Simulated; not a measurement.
# Distances in amorphous 50ZnO–25In₂O₃–25Ga₂O₃ (mol %)

Amorphous 50ZnO–25In₂O₃–25Ga₂O₃ (mol %) at 5.90 g/cm³. 84 atoms were held at 2600 K for 0.7 ps with the machine-learned potential MACE-MP-0b2 and cooled to 300 K within 2.7 ps, which gives the atoms little time to settle. After that the atoms were relaxed with PBE in the fixed cell. g(r) compares the number of pairs at each distance with that of a uniform spread of atoms, here smoothed by 0.07 Å. Other pairs aren't drawn.

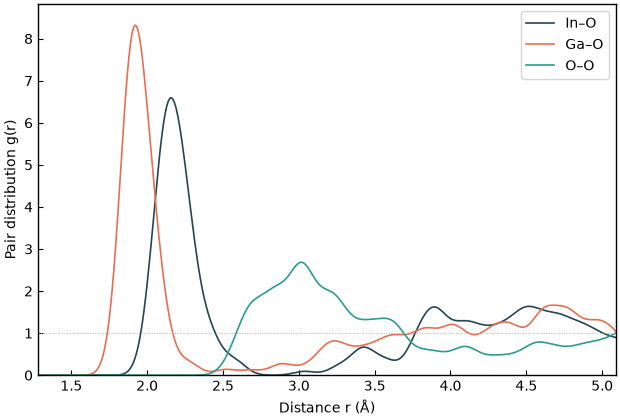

The In–O bonds average 2.22 Å, with a spread of 0.13 Å. Any cutoff between 2.60 and 3.04 Å counts the same neighbours: 5.67 for each In atom on average. The Ga–O bonds average 1.96 Å, with a spread of 0.09 Å. Any cutoff between 2.30 and 2.51 Å counts the same neighbours: 4.75 for each Ga atom on average. The curves end at 5.1 Å, half the width of the periodic box.

Unless a measurement is named, the values are calculated.

The run (relaxation of atoms, PBE, ZnInGaO4, 84 atoms, k-mesh 1×1×1, cutoff 420 eV) took 4 min on 4 threads of Arm Neoverse V2, shared host.
